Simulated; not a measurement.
# Scatterers in a linear Pb chain

Aim: how strongly do single defects scatter electrons in this chain?

Calculated with an electronic-structure code; DFT PBE, plane waves, PAW; relaxation of a chain's period, in the first sound run; inputs show where later runs differ.

## 1. The structure

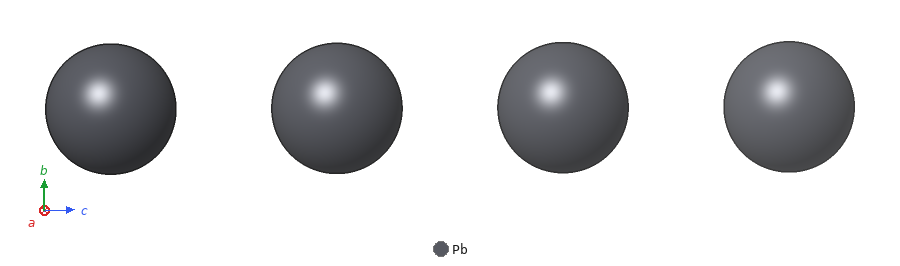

The starting structure, seen from the side, with the c axis across the page (lead dark grey). 1×1×3 cells are drawn. Some periodic images of atoms are drawn too.

The cell holds 1 atom: 1 Pb. Cell: a = 7.500 Å, b = 7.500 Å, c = 2.716 Å, α = 90.0°, β = 90.0°, γ = 90.0°. Vacuum lies along a and b. The structure's axis is c.

## 2. The relaxed wire

Band widths follow the bond lengths, so the chain is relaxed first. The atoms and the third cell vector are free; the box across stays fixed as vacuum. Moments are seeded so that a magnetic state can form if it lies lower. A Fermi-Dirac smearing is set since the result may be a metal. The pressure printed is a third of the stress's trace over the whole box, vacuum included; only the stress along the axis is relaxed.

Input file input.yaml:

```yaml
crystal:
  lattice:
    - [7.5, 0.0, 0.0]
    - [0.0, 7.5, 0.0]
    - [0.0, 0.0, 2.7156]
  atoms:
    - { symbol: Pb, position: [0.5, 0.5, 0.0], spin: 0.5 }
magnetization:
  spin_polarized: true
kpoints:
  mp_grid: { grid: [1, 1, 30] }
scf:
  occupations: { method: fermi_dirac, width: 0.05 }
hamiltonian:
  xc: pbe
relax:
  cell: { fix: [a, b, alpha, beta, gamma] }
  max_steps: 60
```

Command:

```
$ dft run input.yaml --threads 4 --pin off --max-ram 8192MiB --backend cpu --events-out ev --progress --plain --runs-dir out
```

Numbers of over 12 decimals in the logs are rounded to 6 here.

The log of the run:

```text
Engine: dft, x86_64-unknown-linux-gnu
Pseudopotentials: kind: paw
Pseudopotential: Pb, paw, valence charge 14, recommended cutoff 420 eV (normal), Pb.paw
Functional definition: PBE
  parameter kappa = 0.804
  parameter beta = 0.066725
  exchange = pbe_x(kappa = kappa, mu = beta*pi^2/3)
  correlation = pbe_c(beta = beta)
Crystal: 1 atoms, lattice volume = 152.752 Å³
Basis set: ecut = 420 eV, 3033 PW (Γ), exchange–correlation on 108×108×40 points (8 copies of the dense FFT grid, shifted against one another)
Bands: 12, of which v1, the nominal top of the filled ones, is band 7 counted from 1 (6 counted from 0)
Symmetry: 16 space group operations
Space group: P4/mmm (ITA 123), of the structure as read, at distance tolerance 5.3e-5 Å
Magnetic group: BNS 123.339 (UNI 999), of the structure as read, at distance tolerance 5.3e-5 Å
k-points: 16 of 30
Non-local potential: Pb, projectors of the file, l = 0: 2, l = 1: 2, l = 2: 2, l = 3: 2
PAW form: soft (Blöchl's): semilocal exchange-correlation on the pseudo side does not see the compensation charge
PAW one-centre angular grid: Pb, 590 points (default); XC on 64 Gauss nodes
Initial density: superposition of atomic densities (neutral atoms: chi_scale 0, normalization atom)
Starting moments: Σ|m| = 0.5 μB on 1 of 1 site
Initial wavefunctions: pseudopotential atomic-orbital guess
Functional: x = pbe(κ = 0.804, μ = 0.219515), c = pbe(β = 0.066725)
iter 1 solved again at ethr=9.64e-4 eV; its pass at ethr=3.10e-3 eV (dr2=1.35e-1 eV) is discarded
SCF iter   1: F=—  HF=-11905.022316 eV  |F-HF|=—  |Δ(HF+E_count)|=         —  Δρ=9.67e-3 (↑9.67e-3 ↓8.80e-3)  dr2=1.36e-1  dr2_m=1.03e-1  M=0.059 μB ∫|m|=0.059 μB  β_m=0.30  ethr=9.64e-4  ⟨swp⟩=1.2  Hψ=3400  notcnv=0
preconditioner: auto → none  [insulator: Δε(μ)=0.178 eV  Ē_g=7.135 eV  σ=0.050 eV  W_gap=0.51  n_scr=12 (ndim 8)  ℏωp=5.0 eV  f_vac=0.596  D(μ)=0.93/eV (n_scr^D=4)  ε∞_Penn≈1.5]
SCF iter   2: F=—  HF=-11905.000940 eV  |F-HF|=—  |Δ(HF+E_count)|=   2.14e-2  Δρ=6.67e-3 (↑6.67e-3 ↓6.22e-3)  dr2=4.97e-2  dr2_m=5.17e-2  M=0.048 μB ∫|m|=0.048 μB  β_m=0.30  ethr=9.64e-4  ⟨swp⟩=2.2  Hψ=472  notcnv=0
SCF iter   3: F=—  HF=-11904.990063 eV  |F-HF|=—  |Δ(HF+E_count)|=   1.09e-2  Δρ=4.46e-3 (↑4.20e-3 ↓4.46e-3)  dr2=8.03e-4  dr2_m=2.60e-2  M=0.040 μB ∫|m|=0.040 μB  β_m=0.30  ethr=3.55e-4  ⟨swp⟩=3.2  Hψ=786  notcnv=0
SCF iter   4: F=—  HF=-11904.993685 eV  |F-HF|=—  |Δ(HF+E_count)|=   3.62e-3  Δρ=3.12e-3 (↑3.00e-3 ↓3.12e-3)  dr2=1.67e-4  dr2_m=1.30e-2  M=0.033 μB ∫|m|=0.033 μB  β_m=0.30  ethr=5.73e-6  ⟨swp⟩=1.6  Hψ=449  notcnv=0
SCF iter   5: F=—  HF=-11904.995574 eV  |F-HF|=—  |Δ(HF+E_count)|=   1.89e-3  Δρ=2.18e-3 (↑2.15e-3 ↓2.18e-3)  dr2=1.58e-6  dr2_m=6.56e-3  M=0.027 μB ∫|m|=0.027 μB  β_m=0.30  ethr=1.20e-6  ⟨swp⟩=2.2  Hψ=556  notcnv=0
SCF iter   6: F=—  HF=-11904.996504 eV  |F-HF|=—  |Δ(HF+E_count)|=   9.30e-4  Δρ=1.54e-3 (↑1.54e-3 ↓1.54e-3)  dr2=5.85e-8  dr2_m=3.31e-3  M=0.022 μB ∫|m|=0.023 μB  β_m=0.30  ethr=1.13e-8  ⟨swp⟩=2.6  Hψ=653  notcnv=0
SCF iter   7: F=—  HF=-11904.996996 eV  |F-HF|=—  |Δ(HF+E_count)|=   4.92e-4  Δρ=1.09e-3 (↑1.09e-3 ↓1.09e-3)  dr2=2.23e-8  dr2_m=1.67e-3  M=0.019 μB ∫|m|=0.019 μB  β_m=0.30  ethr=4.18e-10  ⟨swp⟩=3.7  Hψ=838  notcnv=0
Mixer restart at iter 7: flushing history
spin-set hold released at iteration 7 (site moments contracting): the magnetisation degrees of freedom join the quasi-Newton model from the next iteration; the mixer history was flushed
SCF iter   8: F=—  HF=-11904.997259 eV  |F-HF|=—  |Δ(HF+E_count)|=   2.63e-4  Δρ=7.78e-4 (↑7.78e-4 ↓7.78e-4)  dr2=1.18e-8  dr2_m=8.47e-4  M=0.015 μB ∫|m|=0.015 μB  β_m=0.65  ethr=1.59e-10  ⟨swp⟩=3.2  Hψ=728  notcnv=0
SCF iter   9: F=—  HF=-11904.997586 eV  |F-HF|=—  |Δ(HF+E_count)|=   3.27e-4  Δρ=4.04e-5 (↑4.04e-5 ↓4.04e-5)  dr2=2.05e-10  dr2_m=2.28e-6  M=0.005 μB ∫|m|=0.005 μB  β_m=0.82  ethr=8.45e-11  ⟨swp⟩=3.9  Hψ=916  notcnv=0
SCF iter  10: F=—  HF=-11904.997594 eV  |F-HF|=—  |Δ(HF+E_count)|=   7.80e-6  Δρ=2.15e-5 (↑2.15e-5 ↓2.15e-5)  dr2=5.45e-11  dr2_m=6.46e-7  M=0.003 μB ∫|m|=0.003 μB  β_m=0.91  ethr=1.47e-12  ⟨swp⟩=5.3  Hψ=1271  notcnv=0
SCF iter  11: F=—  HF=-11904.997598 eV  |F-HF|=—  |Δ(HF+E_count)|=   4.35e-6  Δρ=7.81e-7 (↑7.81e-7 ↓6.08e-7)  dr2=5.08e-10  dr2_m=5.77e-10  M=0.000 μB ∫|m|=0.000 μB  β_m=0.96  ethr=1.00e-12  ⟨swp⟩=5.3  Hψ=1286  notcnv=0
SCF iter  12: F=-11904.997598 eV  HF=-11904.997598 eV  |F-HF|=5.33e-10  |Δ(HF+E_count)|=   2.51e-9  Δρ=3.34e-7 (↑2.81e-7 ↓3.34e-7)  dr2=6.00e-10  dr2_m=1.10e-11  M=0.000 μB ∫|m|=0.000 μB  ethr=1.00e-12  ⟨swp⟩=3.4  Hψ=980  notcnv=0
WARN: the starting moments were not kept: the SCF closed with an absolute magnetisation of 7.9e-6 μB, where they sum to 0.5 μB in size (1 site). That is at most 0.1 of that sum. Measured as dr2_m measures the in/out step, that magnetisation stands 3.7e-12 eV from none, at or under the dr2_threshold of 1.0e-7 eV: it is no larger than a step whose dr2_m would equal this threshold. The system may hold no moment; this SC [...]
SCF 1 converged in 12 iterations: F = -11904.997598 eV  dr2 = 6.00e-10
  greatest PAW one-centre occupation: 0.979 electrons in one spin orbital (limit 2), on the Pb atom at site 0 (counted from 0), in its partial waves of l = 2
relax step   1: F+E_penalty+E_count = -11904.99759809 eV  Δ(F+E_penalty+E_count) = +0.000e0 eV  max|allowed force component| = 0.000e0 eV/Å  Δτ_max = 0.0000 Å  P = +1.337 GPa  Ω = 152.752 Å³  fix = [a, b, alpha, beta, gamma]  reactions: a +0.290, b +0.290 GPa  (12 SCF iters, dr2 threshold 1.00e-7 eV, accepted)
Crystal: 1 atoms, lattice volume = 160.199 Å³
Basis set: ecut = 420 eV, 3145 PW (Γ), exchange–correlation on 108×108×40 points (8 copies of the dense FFT grid, shifted against one another)
Initial density: handed on by an earlier stage of this run
Starting moments: Σ|m| = 0.5 μB on 1 of 1 site; this step starts from the density that it was given
Initial wavefunctions: those handed on with the density
iter 1 solved again at ethr=1.75e-5 eV; its pass at ethr=3.10e-3 eV (dr2=2.45e-3 eV) is discarded
SCF iter   1: F=—  HF=-11905.079592 eV  |F-HF|=—  |Δ(HF+E_count)|=         —  Δρ=6.10e-4 (↑6.10e-4 ↓5.77e-4)  dr2=2.60e-3  dr2_m=1.39e-4  M=-0.008 μB ∫|m|=0.008 μB  β_m=0.30  ethr=1.75e-5  ⟨swp⟩=1.8  Hψ=3478  notcnv=0
preconditioner: auto → none  [insulator: Δε(μ)=0.215 eV  Ē_g=17.741 eV  σ=0.050 eV  W_gap=0.67  n_scr=12 (ndim 8)  ℏωp=11.0 eV  f_vac=0.623  D(μ)=1.34/eV (n_scr^D=8)  ε∞_Penn≈1.4]
[...]
iter 5 did not close the SCF: its close was put off for a magnetic moment that had not settled (scf_convergence_deferred on its scf_iter line)
SCF iter   5: F=-11905.084600 eV  HF=-11905.084600 eV  |F-HF|=4.91e-8  |Δ(HF+E_count)|=   1.58e-7  Δρ=4.30e-6 (↑3.71e-6 ↓4.30e-6)  dr2=9.86e-8  dr2_m=7.11e-9  M=-0.000 μB ∫|m|=0.000 μB  β_m=0.79  ethr=7.14e-10  ⟨swp⟩=4.4  Hψ=1211  notcnv=0
iter 6 did not close the SCF: its close was put off for a magnetic moment that had not settled (scf_convergence_deferred on its scf_iter line)
SCF iter   6: F=-11905.084600 eV  HF=-11905.084600 eV  |F-HF|=4.17e-9  |Δ(HF+E_count)|=   1.90e-9  Δρ=1.64e-6 (↑1.17e-6 ↓1.64e-6)  dr2=4.90e-9  dr2_m=2.41e-9  M=-0.000 μB ∫|m|=0.000 μB  β_m=0.89  ethr=7.04e-10  ⟨swp⟩=2.1  Hψ=1294  notcnv=0
iter 7 did not close the SCF: its close was put off for a magnetic moment that had not settled (scf_convergence_deferred on its scf_iter line)
SCF iter   7: F=-11905.084600 eV  HF=-11905.084600 eV  |F-HF|=7.89e-10  |Δ(HF+E_count)|=   1.09e-8  Δρ=5.19e-7 (↑5.19e-7 ↓5.10e-7)  dr2=1.34e-10  dr2_m=3.64e-10  M=-0.000 μB ∫|m|=0.000 μB  β_m=0.95  ethr=3.50e-11  ⟨swp⟩=1.8  Hψ=1140  notcnv=0
SCF iter   8: F=-11905.084600 eV  HF=-11905.084600 eV  |F-HF|=1.46e-11  |Δ(HF+E_count)|=   1.84e-9  Δρ=7.23e-8 (↑6.07e-8 ↓7.23e-8)  dr2=2.39e-12  dr2_m=6.07e-12  M=-0.000 μB ∫|m|=0.000 μB  ethr=1.00e-12  ⟨swp⟩=1.0  Hψ=1170  notcnv=0
the starting moments were not kept: the SCF closed with an absolute magnetisation of 9.3e-6 μB, where they sum to 0.5 μB in size (1 site). That is at most 0.1 of that sum. Measured as dr2_m measures the in/out step, that magnetisation stands 8.4e-12 eV from none, at or under the dr2_threshold of 1.0e-7 eV: it is no larger than a step whose dr2_m would equal this threshold.
SCF 3 converged in 8 iterations: F = -11905.084600 eV  dr2 = 2.39e-12
relax step   3: F+E_penalty+E_count = -11905.08460008 eV  Δ(F+E_penalty+E_count) = -5.375e-3 eV  max|allowed force component| = 0.000e0 eV/Å  Δτ_max = 0.0000 Å  P = +0.311 GPa  Ω = 161.922 Å³  energy of the carried Pulay correction = -2.682e-4 eV  fix = [a, b, alpha, beta, gamma]  reactions: a +0.283, b +0.283 GPa  (8 SCF iters, dr2 threshold 1.00e-7 eV, accepted)
[...]
relax step   4: F+E_penalty+E_count = -11905.08720929 eV  Δ(F+E_penalty+E_count) = -2.609e-3 eV  max|allowed force component| = 0.000e0 eV/Å  Δτ_max = 0.0000 Å  P = +0.186 GPa  Ω = 164.197 Å³  energy of the carried Pulay correction = -3.313e-4 eV  fix = [a, b, alpha, beta, gamma]  reactions: a +0.277, b +0.277 GPa  (8 SCF iters, dr2 threshold 1.00e-7 eV, accepted)
Initial wavefunctions: pseudopotential atomic-orbital guess (no wavefunctions were taken with the density)
iter 1 solved again at ethr=4.55e-7 eV; its pass at ethr=3.10e-3 eV (dr2=6.36e-5 eV) is discarded
SCF iter   1: F=—  HF=-11905.087484 eV  |F-HF|=—  |Δ(HF+E_count)|=         —  Δρ=2.06e-5 (↑2.06e-5 ↓2.06e-5)  dr2=5.03e-7  dr2_m=1.78e-12  M=-0.000 μB ∫|m|=0.000 μB  β_m=0.30  ethr=4.55e-7  ⟨swp⟩=3.1  Hψ=3816  notcnv=0
preconditioner: auto → none  [insulator: Δε(μ)=0.245 eV  Ē_g=17.510 eV  σ=0.050 eV  W_gap=0.78  n_scr=12 (ndim 8)  ℏωp=10.8 eV  f_vac=0.620  D(μ)=1.39/eV (n_scr^D=8)  ε∞_Penn≈1.4]
SCF iter   2: F=—  HF=-11905.087483 eV  |F-HF|=—  |Δ(HF+E_count)|=   1.50e-6  Δρ=1.38e-5 (↑1.38e-5 ↓1.38e-5)  dr2=1.95e-7  dr2_m=1.23e-12  M=-0.000 μB ∫|m|=0.000 μB  β_m=0.53  ethr=3.59e-9  ⟨swp⟩=2.6  Hψ=627  notcnv=0
SCF iter   3: F=—  HF=-11905.087487 eV  |F-HF|=—  |Δ(HF+E_count)|=   4.42e-6  Δρ=2.44e-6 (↑2.44e-6 ↓2.44e-6)  dr2=5.75e-9  dr2_m=3.24e-13  M=-0.000 μB ∫|m|=0.000 μB  β_m=0.57  ethr=1.40e-9  ⟨swp⟩=3.0  Hψ=622  notcnv=0
SCF iter   4: F=—  HF=-11905.087488 eV  |F-HF|=—  |Δ(HF+E_count)|=   8.77e-7  Δρ=2.98e-7 (↑2.93e-7 ↓2.98e-7)  dr2=1.69e-10  dr2_m=1.17e-13  M=-0.000 μB ∫|m|=0.000 μB  β_m=0.63  ethr=4.11e-11  ⟨swp⟩=3.0  Hψ=674  notcnv=0
SCF iter   5: F=—  HF=-11905.087495 eV  |F-HF|=—  |Δ(HF+E_count)|=   7.25e-6  Δρ=6.23e-8 (↑6.09e-8 ↓6.23e-8)  dr2=1.75e-11  dr2_m=4.46e-14  M=-0.000 μB ∫|m|=0.000 μB  β_m=0.66  ethr=1.21e-12  ⟨swp⟩=3.8  Hψ=740  notcnv=0
SCF iter   6: F=-11905.087495 eV  HF=-11905.087495 eV  |F-HF|=5.28e-11  |Δ(HF+E_count)|=  5.26e-10  Δρ=1.71e-8 (↑1.66e-8 ↓1.71e-8)  dr2=1.53e-12  dr2_m=1.85e-14  M=-0.000 μB ∫|m|=0.000 μB  ethr=1.00e-12  ⟨swp⟩=5.3  Hψ=1299  notcnv=0
the starting moments were not kept: the SCF closed with an absolute magnetisation of 5.7e-7 μB, where they sum to 0.5 μB in size (1 site). That is at most 0.1 of that sum. Measured as dr2_m measures the in/out step, that magnetisation stands 1.9e-14 eV from none, at or under the dr2_threshold of 1.0e-11 eV: it is no larger than a step whose dr2_m would equal this threshold.
SCF 5 converged in 6 iterations: F = -11905.087495 eV  dr2 = 1.53e-12
relax step   5: F+E_penalty+E_count = -11905.08749513 eV  Δ(F+E_penalty+E_count) = -2.858e-4 eV  max|allowed force component| = 0.000e0 eV/Å  Δτ_max = 0.0000 Å  P = +0.186 GPa  Ω = 164.197 Å³  fix = [a, b, alpha, beta, gamma]  reactions: a +0.277, b +0.277 GPa  stress off target by 2.90e-3 GPa on what of the cell is left free  SCF on the basis re-selected at this cell (its energy is not comparable with the rows above)  (6 SCF iters)
basis re-selected at this cell: Δ(F+E_penalty+E_count) = -2.858e-4 eV, ΔP = +0.000 GPa vs the last step (what re-selecting the basis moved, of the pressure what is left beyond the Pulay correction that the steps carried, after the strain that the cell walked since its last selection, with what the two solves' SCF thresholds leave and, on support functions, any second-order correction that the steps lacked; it is no measure of the basis error at this ecutwfc). This SCF's stress stands 2.90e-3 GPa from its target on what of the cell is left free (relax.cell.stress_tol is 5.00e-2 GPa) and its largest allowed force component is 0.00e0 eV/Å (relax.f_tol is 1.00e-2 eV/Å): [rest of the remark cut]
SCF converged after 6 iterations
Magnetization: -0.0000 μB (7.0000 up, 7.0000 down)
Absolute magnetization: 0.0000 μB (∫|ρ↑−ρ↓|, with the PAW one-centre terms)
Spin contamination: 0.0000 ħ² per cell (⟨S²⟩ above its minimum at these occupations)
Per-site moments (μB) at R_I (Å): [(-1.6750658160793697e-7, 1.204115)]
Free energy (F): -11905.087495 eV
Harris-Foulkes:  -11905.087495 eV  (|F-HF|=5.28e-11)
Internal energy: -11905.075672 eV  (E = F + TS)
E sigma→0 (E₀):  -11905.081584 eV
Entropy (-TS):   -0.011823 eV (-11.823 meV/atom)
Fermi energy:    -1.293028 eV
--- Per-component energies (eV) ---
  E_band       = -203.963844
  E_kinetic    = 288.437205
  E_local      = -2525.919894  (includes V_loc(G=0)·N_el)
  E_nonlocal   = 349.482322
  E_hartree    = 1074.962930
  E_xc         = -219.146753
  E_vxc        = -130.238161  (∫ρ·V_xc dr)
  E_paw        = -10406.067035  (= ΣΔE_a)
  E_vpaw       = -335.651219  (= ΣTr[D̂ρ^β])
  E_aug_tail   = 0.000048  (compensation charges beyond the density's cutoff)
  E_ewald      = -466.824495
  E_smearing   = -0.011823  (= −TS)
  E_closure    = -0.000000  (closes the sum)
  Σ components = -11905.087495   (vs F -11905.087495, Δ=0.00e0)
--- Forces (eV/Å), atoms counted from 1 ---
  atom   1  Pb    -0.00000000    -0.00000000     0.00000000
  max |Σ_I F_I| component: 6.31e-30 eV/Å
--- Stress (GPa, compression-positive) ---
        0.277297       0.000000       0.000000
        0.000000       0.277297      -0.000000
        0.000000      -0.000000       0.002904
  P = ⅓ Tr σ = 0.1858 GPa (1.858 kbar)
--- Relaxed structure (4 steps of the walk, 4 accepted, 1 SCFs on fresh bases) ---
  F+E_penalty+E_count = -11905.08749513 eV   max|allowed force component| = 0.000e0 eV/Å   (the final SCF, on the basis selected at the relaxed cell)
  cell:  # Å, volume = 164.1975 Å³
    - [7.5, 0, 0]
    - [0, 7.5, 0]
    - [0, 0, 2.919066]
  atoms:
    - { symbol: Pb, position: [0.5, 0.5, 0.0] }
```

The job ended after 6.5 s (4 threads of Intel Xeon Platinum 8375C at 2.90GHz (Ice Lake), shared host; peak memory 0.49 GiB).

Step by step:

```tsv
step	energy less that of the first step (eV)	largest force component (eV/Å)	pressure (GPa)	volume (Å³)
1	0.0000	0.0000	1.34	152.75
2	-0.0816	0.0000	0.41	160.20
3	-0.0870	0.0000	0.31	161.92
4	-0.0896	0.0000	0.19	164.20
5*	-0.0899	0.0000	0.19	164.20
```

Relaxation steps marked * repeat the geometry before them on a plane-wave basis chosen anew for their cell, so energy and pressure can jump there.

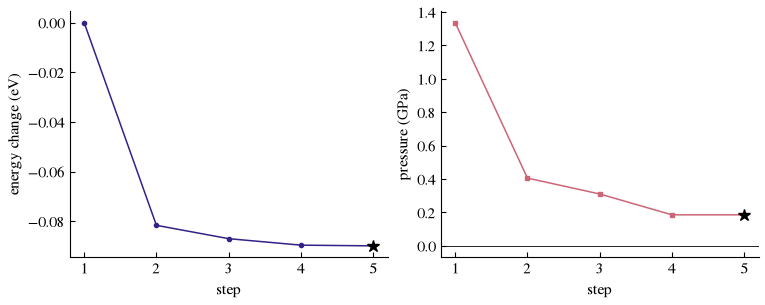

Energy and pressure along the relaxation. Stars mark steps on a basis chosen anew.

```tsv
cell as run	before	after	change
c (Å)	2.716	2.919	+7.5 %
```

Final coordinates:

```xyz
1
Lattice="7.5000 0.0000 0.0000 0.0000 7.5000 0.0000 0.0000 0.0000 2.9191" Properties=species:S:1:pos:R:3
Pb    3.7500    3.7500    0.0000
```

Numbers from this step:

```
energy at zero smearing    : -11905.0816 eV
cell length along the wire : 2.919 Å
```

The cell's length comes to 2.919 Å with no moment.

[end of part 1 of 5]

[Logs are printed without paths, hosts, clocks, repeated set-up lines and the standing remarks that a program may print on its own settings, such as how far it seeks lower states.]

[Hosts, paths, dates, database ids (printed as entryN), source tags and the programs' standing remarks are cut or masked in the printed files.]
